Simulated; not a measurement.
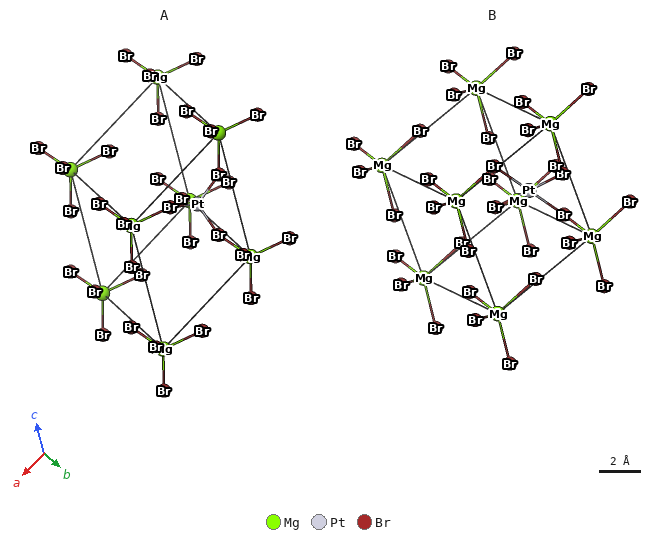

Two geometries of crystalline MgPtBr$_{4}$ (built on the VBO4-82 type type), drawn at one scale. One is the start of a relaxation, the other its converged end. A ball-and-stick model of the cell of the calculation, seen from a free direction.

Theory: DFT, PBEsol, plane waves, PAW. Settings: plane-wave cutoff 420 eV; k-point mesh 6 × 6 × 6; occupations fermi dirac; smearing width 0.03 eV; no spin polarisation; cell and atoms relaxed; force threshold 0.01 eV/Å; at most 120 steps.

Which of the two is the end point?

Structure B is the relaxed one. The largest moves relative to the cell, 1.09 Å, are those of Br atoms. Mg and Pt stay in place. The volume changes by −1.6 %, with a = b = c 6.337 → 6.066 Å (−4.3 %), α 121.9° → 109.5°, β 121.9° → 109.5°, γ 86.8° → 109.4°. Some distances before and after: Br–Br 3.053 → 4.859 Å, Br–Pt 1.860 → 2.429 Å, Br–Br 3.030 → 3.436 Å, Br–Mg 2.179 → 2.564 Å. Among the angles between lasting bonds that change: Br–Pt–Br 110.3° → 179.9°, Mg–Br–Pt 144.2° → 103.2°, Br–Pt–Br 109.1° → 90.0°. The space group stays I-4 (No. 82). Over 16 accepted moves (18 points after the start) the energy falls by 4459 meV per atom. The largest force component goes from 19 to 0.0031 eV/Å. Pressure: 76.98 GPa at the start and 0.02 GPa at the end. The SCF was repeated twice at an unchanged geometry on a basis and grid sized afresh for the cell, which shifted the energy by 1.9 meV per atom at most. Cost: 2.7 min on 2 threads of Arm Neoverse V2, with other jobs on the host, peak memory 0.51 GiB.
